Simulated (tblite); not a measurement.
**C4H10ClFSi2: geometry relaxation (part 1 of 4)**

C4H10ClFSi2, computed with GFN2-xTB geometry optimisation, gas phase (tblite 0.8.0).

It belongs to a series of runs on one base structure; here: SiH2 inserted into a Si-C bond.

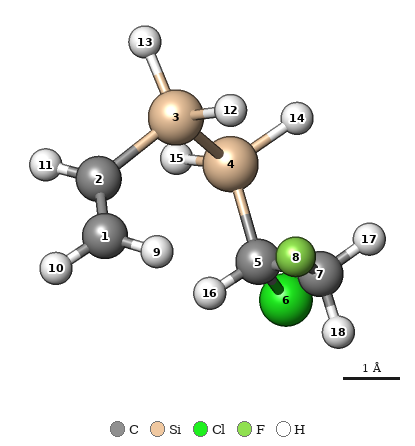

*The input geometry (ball-and-stick view, seen at a tilt; atoms are numbered from 1 in the order of the input).*

Input
```
{"job": {"kind": "relax", "xc": "GFN2-xTB", "basis": "xTB"}, "charge": 0, "multiplicity": 1}
C     -2.624400    -0.381100    -0.272500
C     -2.181200     0.779800     0.223400
Si    -0.842600     0.949300     1.495900
Si     1.202500     1.171100     0.442300
C      1.435100    -0.259100    -0.720300
Cl     2.895200     0.107600    -1.710300
C      1.603600    -1.624900    -0.091300
F      0.425200    -2.004800     0.471100
H     -2.238400    -1.349900     0.036200
H     -3.435200    -0.382900    -1.005100
H     -2.611000     1.713400    -0.098500
H     -0.856900    -0.223100     2.406500
H     -1.130300     2.166800     2.317500
H      2.299100     1.190000     1.464000
H      1.229200     2.473000    -0.276800
H      0.594900    -0.287100    -1.418400
H      2.364800    -1.639300     0.703700
H      1.861600    -2.392800    -0.832300
```

The first line tells a small driver script what to run in tblite; the rest is the geometry in Å.

Launch command:
```bash
OMP_NUM_THREADS=1 python <driver script> task.json out
```

The program's output
```
step      E/eV     max force
  0    -716.71454    2.047
  1    -716.80190    0.921
  2    -716.83529    0.670
  3    -716.84886    0.330
  4    -716.86295    0.288
  5    -716.87163    0.281
  6    -716.87997    0.256
  7    -716.88846    0.259
  8    -716.89482    0.159
  9    -716.89869    0.129
 10    -716.90116    0.126
 11    -716.90333    0.109
 12    -716.90532    0.091
 13    -716.90683    0.087
 14    -716.90780    0.074
 15    -716.90843    0.053
 16    -716.90890    0.045
 17    -716.90937    0.056
 18    -716.90988    0.077
 19    -716.91037    0.074
 20    -716.91072    0.045
 21    -716.91095    0.036
 22    -716.91117    0.035
 23    -716.91145    0.052
 24    -716.91180    0.057
 25    -716.91215    0.039
 26    -716.91241    0.034
 27    -716.91258    0.029
 28    -716.91272    0.025
 29    -716.91284    0.027
 30    -716.91295    0.023
 31    -716.91305    0.030
 32    -716.91316    0.034
 33    -716.91327    0.028
 34    -716.91339    0.036
 35    -716.91349    0.029
 36    -716.91357    0.019
 37    -716.91362    0.018
 38    -716.91368    0.022
 39    -716.91376    0.031
 40    -716.91386    0.032
 41    -716.91396    0.024
 42    -716.91404    0.021
 43    -716.91410    0.019
 44    -716.91417    0.029
 45    -716.91426    0.032
 46    -716.91432    0.022
 47    -716.91436    0.016
 48    -716.91440    0.017
 49    -716.91444    0.023
 50    -716.91450    0.025
 51    -716.91456    0.017
 52    -716.91459    0.014
 53    -716.91462    0.011
 54    -716.91464    0.017
 55    -716.91468    0.018
 56    -716.91471    0.011
 57    -716.91472    0.007
```

Trajectory as extended XYZ (Å, eV, eV/Å), 44 of the 58 frames kept, from step=0 to step=57
```
18
Properties=species:S:1:pos:R:3:forces:R:3 step=0 energy=-716.71454
C    -2.6244   -0.3811   -0.2725   -0.2000   0.6670  -0.0180
C    -2.1812    0.7798    0.2234   -0.4170  -0.9070  -0.2380
Si   -0.8426    0.9493    1.4959    0.3870  -0.0470   0.9250
Si    1.2025    1.1711    0.4423   -0.1100   1.4220   1.4690
C     1.4351   -0.2591   -0.7203    0.3530  -0.3990  -0.8790
Cl    2.8952    0.1076   -1.7103   -0.0590  -0.2020   0.0140
C     1.6036   -1.6249   -0.0913    0.4780  -0.0850  -0.1210
F     0.4252   -2.0048    0.4711   -0.3650  -0.1070   0.2230
H    -2.2384   -1.3499    0.0362   -0.0800   0.4180  -0.0820
H    -3.4352   -0.3829   -1.0051    0.3260  -0.1860   0.1930
H    -2.6110    1.7134   -0.0985   -0.2440   0.0300  -0.2830
H    -0.8569   -0.2231    2.4065   -0.0810   0.2770  -0.1400
H    -1.1303    2.1668    2.3175    0.0430  -0.3630  -0.2300
H     2.2991    1.1900    1.4640   -0.1940  -0.0760  -0.5320
H     1.2292    2.4730   -0.2768    0.2140  -0.4570  -0.0320
H     0.5949   -0.2871   -1.4184    0.0750  -0.1740  -0.1140
H     2.3648   -1.6393    0.7037   -0.1150   0.1360  -0.1040
H     1.8616   -2.3928   -0.8323   -0.0110   0.0530  -0.0520
18
Properties=species:S:1:pos:R:3:forces:R:3 step=1 energy=-716.80190
C    -2.6272   -0.3715   -0.2728   -0.3370  -0.5040  -0.2390
C    -2.1871    0.7669    0.2200    0.1300   0.5000   0.3480
Si   -0.8371    0.9487    1.5091    0.0280  -0.0780   0.4320
Si    1.2009    1.1914    0.4633   -0.1240   0.5620   0.7190
C     1.4401   -0.2648   -0.7329    0.2100   0.1850  -0.1270
Cl    2.8944    0.1047   -1.7101    0.0230  -0.1720  -0.0530
C     1.6105   -1.6261   -0.0930    0.0250  -0.0690  -0.0890
F     0.4199   -2.0063    0.4743   -0.0380   0.0070   0.0680
H    -2.2395   -1.3439    0.0350   -0.1080   0.4540  -0.1000
H    -3.4305   -0.3856   -1.0023    0.1320  -0.1500   0.0230
H    -2.6145    1.7139   -0.1026   -0.1070  -0.2190  -0.1670
H    -0.8580   -0.2191    2.4045   -0.0720   0.1260  -0.0070
H    -1.1297    2.1616    2.3142   -0.0060  -0.2290  -0.1190
H     2.2963    1.1889    1.4564    0.0160  -0.0450  -0.3210
H     1.2323    2.4665   -0.2773    0.2120  -0.2660  -0.0880
H     0.5960   -0.2896   -1.4200    0.0100  -0.1750  -0.1860
H     2.3631   -1.6374    0.7022   -0.0160   0.1230  -0.0160
H     1.8615   -2.3921   -0.8331    0.0190  -0.0500  -0.0760
18
Properties=species:S:1:pos:R:3:forces:R:3 step=3 energy=-716.84886
C    -2.6341   -0.3718   -0.2745   -0.0400   0.1250   0.0400
C    -2.1880    0.7690    0.2278    0.0020   0.1230   0.1500
Si   -0.8359    0.9455    1.5274   -0.1740  -0.0580  -0.0110
Si    1.1945    1.2150    0.4933   -0.1400  -0.1170  -0.0060
C     1.4474   -0.2577   -0.7383   -0.1200   0.2290   0.2050
Cl    2.8959    0.0971   -1.7127    0.0740  -0.1130  -0.0640
C     1.6120   -1.6277   -0.0967   -0.0550   0.1120  -0.0270
F     0.4184   -2.0058    0.4771    0.0890   0.0620  -0.0250
H    -2.2428   -1.3284    0.0319    0.0170   0.0500   0.0190
H    -3.4272   -0.3924   -1.0037   -0.0350  -0.0830  -0.1170
H    -2.6203    1.7068   -0.1107   -0.0620  -0.1330  -0.0910
H    -0.8614   -0.2148    2.4053   -0.0670  -0.1020   0.1710
H    -1.1303    2.1524    2.3098   -0.0700  -0.0050   0.0640
H     2.2989    1.1870    1.4434    0.2710  -0.0130  -0.0420
H     1.2420    2.4553   -0.2816    0.1850  -0.0590  -0.1270
H     0.5977   -0.2970   -1.4274    0.1320  -0.0680  -0.0560
H     2.3622   -1.6320    0.7011   -0.0100   0.0780  -0.0370
H     1.8622   -2.3943   -0.8365    0.0040  -0.0300  -0.0460
18
Properties=species:S:1:pos:R:3:forces:R:3 step=4 energy=-716.86295
C    -2.6360   -0.3644   -0.2720   -0.1460  -0.2070  -0.1090
C    -2.1893    0.7701    0.2340   -0.0380   0.2700   0.0920
Si   -0.8408    0.9428    1.5333   -0.1440  -0.0590  -0.0080
Si    1.1878    1.2192    0.5033   -0.0100  -0.1370  -0.0920
C     1.4462   -0.2478   -0.7334   -0.0970  -0.0030   0.0500
Cl    2.8988    0.0910   -1.7156    0.0110  -0.0800   0.0090
C     1.6104   -1.6248   -0.0988    0.0620   0.1240  -0.0290
F     0.4209   -2.0037    0.4771    0.0170   0.0450  -0.0080
H    -2.2432   -1.3220    0.0315    0.0110   0.0400   0.0340
H    -3.4278   -0.3975   -1.0085    0.0650  -0.0090  -0.0130
H    -2.6244    1.7006   -0.1165   -0.0430  -0.0370  -0.0430
H    -0.8646   -0.2165    2.4108   -0.0690  -0.1230   0.1790
H    -1.1326    2.1491    2.3103   -0.0890   0.0530   0.1100
H     2.3082    1.1859    1.4377    0.2190  -0.0050  -0.0420
H     1.2510    2.4498   -0.2871    0.1560  -0.0460  -0.0960
H     0.6023   -0.3017   -1.4318    0.1430   0.0150   0.0080
H     2.3617   -1.6277    0.6997   -0.0180   0.0620  -0.0640
H     1.8627   -2.3962   -0.8392   -0.0300   0.0970   0.0200
18
Properties=species:S:1:pos:R:3:forces:R:3 step=5 energy=-716.87163
C    -2.6388   -0.3608   -0.2709   -0.1260  -0.2230  -0.1150
C    -2.1919    0.7730    0.2389   -0.1140   0.1500  -0.0160
Si   -0.8467    0.9397    1.5381   -0.0920  -0.0500   0.0330
Si    1.1831    1.2204    0.5094    0.0920  -0.1060  -0.0980
C     1.4441   -0.2412   -0.7294   -0.0110  -0.1380  -0.0720
Cl    2.9009    0.0851   -1.7175   -0.0320  -0.0480   0.0620
C     1.6104   -1.6206   -0.1010    0.0770   0.0870   0.0000
F     0.4228   -2.0014    0.4771   -0.0160   0.0380   0.0010
H    -2.2434   -1.3166    0.0318    0.0130  -0.0010   0.0530
H    -3.4274   -0.4012   -1.0124    0.0980   0.0350   0.0280
H    -2.6284    1.6961   -0.1216   -0.0480   0.0690  -0.0200
H    -0.8682   -0.2198    2.4180   -0.0710  -0.1020   0.1540
H    -1.1359    2.1476    2.3126   -0.0910   0.0620   0.1220
H     2.3187    1.1851    1.4326    0.1370  -0.0020  -0.0720
H     1.2604    2.4447   -0.2927    0.1290  -0.0570  -0.0610
H     0.6079   -0.3048   -1.4350    0.0930   0.0680   0.0190
H     2.3611   -1.6234    0.6977    0.0020   0.0540  -0.0580
H     1.8624   -2.3955   -0.8407   -0.0410   0.1650   0.0430
18
Properties=species:S:1:pos:R:3:forces:R:3 step=7 energy=-716.88846
C    -2.6468   -0.3592   -0.2708    0.0430  -0.0200   0.0150
C    -2.2063    0.7790    0.2447   -0.1320  -0.1260  -0.1170
Si   -0.8628    0.9310    1.5504    0.0200   0.0050   0.0570
Si    1.1801    1.2169    0.5164    0.1340  -0.0170  -0.0240
C     1.4422   -0.2354   -0.7263    0.1300  -0.1430  -0.1730
Cl    2.9034    0.0711   -1.7171   -0.0060   0.0200   0.0820
C     1.6122   -1.6091   -0.1041   -0.0110  -0.0510   0.0750
F     0.4264   -1.9941    0.4771   -0.0460   0.0320   0.0280
H    -2.2428   -1.3076    0.0362    0.0060  -0.0880   0.0750
H    -3.4229   -0.4066   -1.0207    0.0290   0.0470  -0.0210
H    -2.6400    1.6935   -0.1331   -0.0540   0.1680   0.0230
H    -0.8799   -0.2311    2.4405   -0.0760   0.0150   0.0380
H    -1.1478    2.1472    2.3243   -0.0660  -0.0190   0.0760
H     2.3460    1.1831    1.4167   -0.0240  -0.0090  -0.1270
H     1.2867    2.4305   -0.3070    0.0670  -0.0910   0.0110
H     0.6221   -0.3066   -1.4416   -0.0830   0.1070  -0.0360
H     2.3615   -1.6114    0.6912    0.0800   0.0420   0.0180
H     1.8599   -2.3846   -0.8419   -0.0100   0.1310  -0.0010
18
Properties=species:S:1:pos:R:3:forces:R:3 step=8 energy=-716.89482
C    -2.6496   -0.3609   -0.2711    0.0840   0.0550   0.0520
C    -2.2152    0.7803    0.2446   -0.0550  -0.1250  -0.0690
Si   -0.8696    0.9274    1.5560    0.0420   0.0300   0.0170
Si    1.1824    1.2134    0.5170    0.0630  -0.0060   0.0050
C     1.4441   -0.2366   -0.7288    0.0930  -0.0450  -0.1190
Cl    2.9043    0.0659   -1.7147    0.0560   0.0400   0.0450
C     1.6127   -1.6053   -0.1034   -0.0400  -0.0730   0.0740
F     0.4269   -1.9901    0.4776   -0.0450   0.0290   0.0450
H    -2.2423   -1.3064    0.0400   -0.0100  -0.0900   0.0660
H    -3.4202   -0.4074   -1.0245   -0.0080   0.0180  -0.0510
H    -2.6459    1.6966   -0.1369   -0.0360   0.1090   0.0480
H    -0.8868   -0.2360    2.4513   -0.0760   0.0720  -0.0180
H    -1.1546    2.1470    2.3315   -0.0470  -0.0700   0.0400
H     2.3573    1.1821    1.4075   -0.0480  -0.0180  -0.1190
H     1.2993    2.4227   -0.3128    0.0440  -0.0880   0.0250
H     0.6261   -0.3043   -1.4450   -0.1200   0.0890  -0.0530
H     2.3637   -1.6055    0.6889    0.0880   0.0300   0.0480
H     1.8586   -2.3765   -0.8422    0.0150   0.0410  -0.0350
18
Properties=species:S:1:pos:R:3:forces:R:3 step=9 energy=-716.89869
C    -2.6503   -0.3626   -0.2712    0.0680   0.0590   0.0390
C    -2.2209    0.7804    0.2436    0.0210  -0.0520  -0.0030
Si   -0.8728    0.9260    1.5590    0.0400   0.0390  -0.0280
Si    1.1852    1.2105    0.5165   -0.0170  -0.0180   0.0090
C     1.4465   -0.2386   -0.7325    0.0120   0.0280  -0.0430
Cl    2.9060    0.0638   -1.7124    0.0980   0.0410   0.0100
C     1.6125   -1.6042   -0.1015   -0.0330  -0.0450   0.0380
F     0.4262   -1.9873    0.4789   -0.0270   0.0280   0.0520
H    -2.2422   -1.3077    0.0436   -0.0280  -0.0550   0.0460
H    -3.4184   -0.4073   -1.0274   -0.0070  -0.0100  -0.0480
H    -2.6498    1.7005   -0.1379   -0.0140   0.0240   0.0650
H    -0.8922   -0.2376    2.4573   -0.0720   0.0970  -0.0460
H    -1.1596    2.1459    2.3368   -0.0350  -0.0910   0.0190
H     2.3630    1.1813    1.4001   -0.0290  -0.0260  -0.0900
H     1.3073    2.4167   -0.3156    0.0310  -0.0680   0.0190
H     0.6263   -0.3009   -1.4477   -0.0950   0.0620  -0.0440
H     2.3666   -1.6015    0.6883    0.0600   0.0180   0.0450
H     1.8580   -2.3708   -0.8429    0.0240  -0.0310  -0.0390
18
Properties=species:S:1:pos:R:3:forces:R:3 step=11 energy=-716.90333
C    -2.6488   -0.3639   -0.2709   -0.0060  -0.0130  -0.0170
C    -2.2248    0.7802    0.2431    0.0760   0.0570   0.0530
Si   -0.8739    0.9267    1.5598    0.0120   0.0240  -0.0660
Si    1.1867    1.2060    0.5157   -0.0780  -0.0390  -0.0200
C     1.4485   -0.2400   -0.7386   -0.0710   0.0430   0.0380
Cl    2.9131    0.0641   -1.7093    0.0630   0.0200   0.0060
C     1.6116   -1.6047   -0.0984    0.0160   0.0350  -0.0470
F     0.4242   -1.9828    0.4832    0.0340   0.0250   0.0340
H    -2.2441   -1.3114    0.0497   -0.0470   0.0300   0.0060
H    -3.4157   -0.4076   -1.0319    0.0410  -0.0280   0.0090
H    -2.6541    1.7050   -0.1346    0.0170  -0.0740   0.0670
H    -0.9020   -0.2337    2.4607   -0.0560   0.0740  -0.0450
H    -1.1668    2.1398    2.3435   -0.0240  -0.0600   0.0160
H     2.3675    1.1787    1.3878    0.0230  -0.0360  -0.0260
H     1.3171    2.4071   -0.3174    0.0150  -0.0120  -0.0070
H     0.6223   -0.2938   -1.4521    0.0150   0.0170  -0.0040
H     2.3721   -1.5967    0.6896   -0.0330   0.0020  -0.0190
H     1.8584   -2.3667   -0.8450    0.0020  -0.0660   0.0210
18
Properties=species:S:1:pos:R:3:forces:R:3 step=12 energy=-716.90532
C    -2.6478   -0.3637   -0.2707   -0.0270  -0.0350  -0.0260
C    -2.2248    0.7805    0.2440    0.0570   0.0520   0.0380
Si   -0.8739    0.9278    1.5588   -0.0010   0.0140  -0.0510
Si    1.1852    1.2035    0.5156   -0.0470  -0.0270  -0.0310
C     1.4479   -0.2392   -0.7407   -0.0510   0.0150   0.0330
Cl    2.9183    0.0648   -1.7076    0.0050   0.0100   0.0300
C     1.6114   -1.6043   -0.0981    0.0260   0.0530  -0.0650
F     0.4241   -1.9800    0.4862    0.0590   0.0220   0.0160
H    -2.2463   -1.3123    0.0528   -0.0400   0.0500  -0.0050
H    -3.4135   -0.4087   -1.0339    0.0550  -0.0200   0.0320
H    -2.6559    1.7052   -0.1313    0.0210  -0.0720   0.0520
H    -0.9082   -0.2296    2.4609   -0.0450   0.0420  -0.0310
H    -1.1708    2.1349    2.3469   -0.0210  -0.0240   0.0220
H     2.3701    1.1765    1.3810    0.0270  -0.0410  -0.0040
H     1.3222    2.4021   -0.3184    0.0030   0.0130  -0.0160
H     0.6205   -0.2901   -1.4546    0.0580   0.0000   0.0060
H     2.3739   -1.5943    0.6898   -0.0640   0.0000  -0.0520
H     1.8588   -2.3667   -0.8456   -0.0160  -0.0520   0.0530
18
Properties=species:S:1:pos:R:3:forces:R:3 step=13 energy=-716.90683
C    -2.6471   -0.3633   -0.2705   -0.0240  -0.0300  -0.0150
C    -2.2241    0.7808    0.2453    0.0230   0.0150   0.0070
Si   -0.8739    0.9288    1.5574   -0.0050   0.0080  -0.0190
Si    1.1831    1.2013    0.5153    0.0030  -0.0020  -0.0290
C     1.4468   -0.2382   -0.7419   -0.0070  -0.0100   0.0070
Cl    2.9225    0.0654   -1.7057   -0.0420   0.0060   0.0500
C     1.6116   -1.6030   -0.0991    0.0190   0.0420  -0.0550
F     0.4252   -1.9773    0.4890    0.0600   0.0170   0.0040
H    -2.2488   -1.3120    0.0552   -0.0210   0.0400  -0.0060
H    -3.4109   -0.4100   -1.0353    0.0450  -0.0070   0.0320
H    -2.6571    1.7041   -0.1279    0.0150  -0.0390   0.0300
H    -0.9142   -0.2255    2.4606   -0.0340   0.0100  -0.0160
H    -1.1744    2.1305    2.3500   -0.0180   0.0060   0.0240
H     2.3727    1.1739    1.3752    0.0130  -0.0430   0.0040
H     1.3266    2.3980   -0.3197   -0.0090   0.0270  -0.0180
H     0.6201   -0.2872   -1.4567    0.0700  -0.0100   0.0010
H     2.3742   -1.5922    0.6890   -0.0600   0.0040  -0.0630
H     1.8588   -2.3677   -0.8451   -0.0270  -0.0340   0.0620
18
Properties=species:S:1:pos:R:3:forces:R:3 step=15 energy=-716.90843
C    -2.6469   -0.3630   -0.2701    0.0050   0.0040   0.0180
C    -2.2229    0.7805    0.2465   -0.0140  -0.0310  -0.0180
Si   -0.8743    0.9303    1.5557    0.0050   0.0100   0.0280
Si    1.1817    1.1994    0.5139    0.0420   0.0320  -0.0060
C     1.4459   -0.2372   -0.7429    0.0320  -0.0100  -0.0230
Cl    2.9247    0.0663   -1.7013   -0.0310   0.0170   0.0380
C     1.6121   -1.6001   -0.1023   -0.0110  -0.0120  -0.0030
F     0.4291   -1.9736    0.4920    0.0050   0.0080   0.0060
H    -2.2519   -1.3103    0.0576    0.0160  -0.0160   0.0090
H    -3.4068   -0.4117   -1.0359   -0.0070   0.0070  -0.0050
H    -2.6580    1.7017   -0.1235   -0.0020   0.0210  -0.0060
H    -0.9220   -0.2213    2.4598   -0.0200  -0.0210  -0.0030
H    -1.1791    2.1264    2.3545   -0.0100   0.0240   0.0160
H     2.3761    1.1689    1.3692   -0.0090  -0.0410   0.0030
H     1.3308    2.3951   -0.3221   -0.0180   0.0280  -0.0150
H     0.6230   -0.2850   -1.4594    0.0300  -0.0140  -0.0320
H     2.3723   -1.5895    0.6853    0.0090   0.0180  -0.0280
H     1.8574   -2.3705   -0.8420   -0.0230  -0.0250   0.0200
18
Properties=species:S:1:pos:R:3:forces:R:3 step=16 energy=-716.90890
C    -2.6469   -0.3633   -0.2697    0.0110   0.0090   0.0200
C    -2.2227    0.7801    0.2465   -0.0110  -0.0200  -0.0080
Si   -0.8743    0.9310    1.5558    0.0090   0.0110   0.0300
Si    1.1824    1.1995    0.5130    0.0250   0.0310   0.0020
C     1.4463   -0.2373   -0.7436    0.0160  -0.0010  -0.0170
Cl    2.9243    0.0670   -1.6990    0.0040   0.0240   0.0160
C     1.6120   -1.5994   -0.1035   -0.0160  -0.0250   0.0150
F     0.4305   -1.9723    0.4929   -0.0210   0.0050   0.0130
H    -2.2524   -1.3102    0.0584    0.0230  -0.0290   0.0120
H    -3.4056   -0.4120   -1.0359   -0.0220   0.0060  -0.0150
H    -2.6581    1.7014   -0.1223   -0.0040   0.0250  -0.0140
H    -0.9247   -0.2207    2.4595   -0.0160  -0.0230  -0.0020
H    -1.1807    2.1260    2.3563   -0.0060   0.0210   0.0090
H     2.3768    1.1664    1.3678   -0.0060  -0.0380   0.0050
H     1.3314    2.3953   -0.3231   -0.0160   0.0250  -0.0130
H     0.6249   -0.2848   -1.4609    0.0100  -0.0140  -0.0420
H     2.3717   -1.5884    0.6833    0.0380   0.0190  -0.0070
H     1.8564   -2.3720   -0.8404   -0.0170  -0.0270  -0.0040
18
Properties=species:S:1:pos:R:3:forces:R:3 step=17 energy=-716.90937
C    -2.6468   -0.3638   -0.2692    0.0110   0.0060   0.0140
C    -2.2226    0.7797    0.2464   -0.0030   0.0010   0.0070
Si   -0.8741    0.9319    1.5563    0.0080   0.0090   0.0230
Si    1.1836    1.2000    0.5120   -0.0040   0.0210   0.0050
C     1.4469   -0.2374   -0.7446   -0.0110   0.0060  -0.0040
Cl    2.9241    0.0683   -1.6964    0.0410   0.0280  -0.0070
C     1.6118   -1.5992   -0.1044   -0.0130  -0.0270   0.0240
F     0.4314   -1.9710    0.4942   -0.0380   0.0040   0.0180
H    -2.2524   -1.3106    0.0595    0.0220  -0.0270   0.0090
H    -3.4048   -0.4121   -1.0362   -0.0240   0.0030  -0.0130
H    -2.6583    1.7016   -0.1213   -0.0020   0.0150  -0.0180
H    -0.9277   -0.2206    2.4590   -0.0100  -0.0210  -0.0030
H    -1.1824    2.1261    2.3582   -0.0020   0.0160   0.0030
H     2.3774    1.1631    1.3666    0.0010  -0.0330   0.0080
H     1.3315    2.3960   -0.3244   -0.0130   0.0220  -0.0090
H     0.6269   -0.2848   -1.4631   -0.0040  -0.0130  -0.0450
H     2.3719   -1.5869    0.6812    0.0530   0.0160   0.0080
H     1.8550   -2.3740   -0.8389   -0.0140  -0.0260  -0.0200
```

Time and hardware: the GFN2-xTB geometry optimisation behind this (18 atoms in its input) needed 1 s (wall time) on one thread of Arm Neoverse N1, with a peak memory of 0.18 GiB. The host was shared, so the time is rough.
